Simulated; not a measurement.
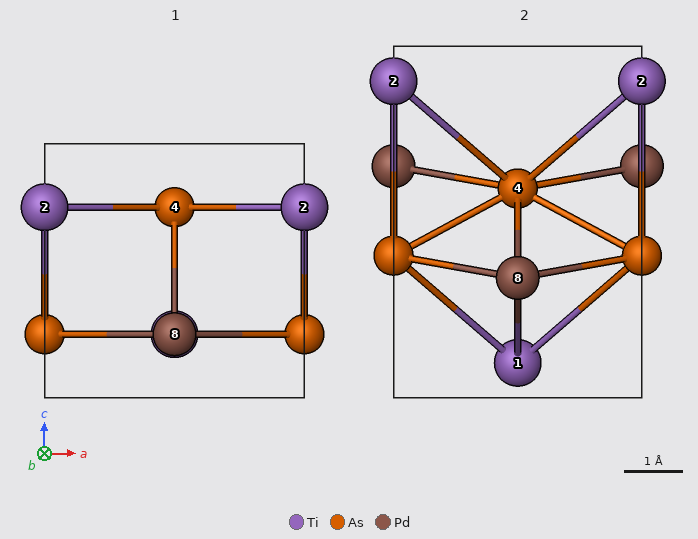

Two geometries of solid TiAs$_{2}$Pd (built on the KLi2As-59 type type), drawn at one scale. One is the start of a relaxation, the other its converged end. Style: ball-and-stick. Shown: the cell of the calculation, along the b axis.

Computed with DFT, PBEsol, plane waves, PAW. (plane-wave cutoff 420 eV; k-point mesh 6 × 4 × 4; occupations fermi dirac; smearing width 0.03 eV; no spin polarisation; cell and atoms relaxed; force threshold 0.01 eV/Å; at most 120 steps)

Which one is relaxed?

Structure 1 is the relaxed one. The largest moves relative to the cell, 0.78 Å, are those of As atoms. Largest moves by element: As 0.78 Å, Ti 0.66 Å, Pd 0.40 Å. The volume changes by −26.4 %, with a 4.306 → 4.506 Å (+4.6 %), b 6.488 → 6.308 Å (−2.8 %), c 6.093 → 4.405 Å (−27.7 %). Some distances before and after: As–As 5.430 → 3.151 Å, As–Pd 4.960 → 2.693 Å, As–As 3.981 → 3.099 Å, As–Ti 3.473 → 2.734 Å. Among the angles between lasting bonds that change: Ti–As–Pd 150.1° → 179.0°, Ti–As–Ti 135.3° → 107.8°, Ti–As–Pd 87.2° → 70.0°. The space group (tolerance 0.01 Å) goes from Pmmn (No. 59) to Immm (No. 71). The energy falls by 1016 meV per atom in 13 accepted moves (16 points after the start). The largest force component goes from 2.1 to 0.0022 eV/Å. Pressure: −0.38 GPa at the start and 0.00 GPa at the end. The line search rejected the trial steps at points 9, 14 of the run. At 1 point the geometry stayed and the basis and grid were re-selected for the new cell (energy shift of 0.6 meV per atom at most each time). The run took 2.4 min on 4 threads of Arm Neoverse V1, on a shared host, peak memory 0.82 GiB.
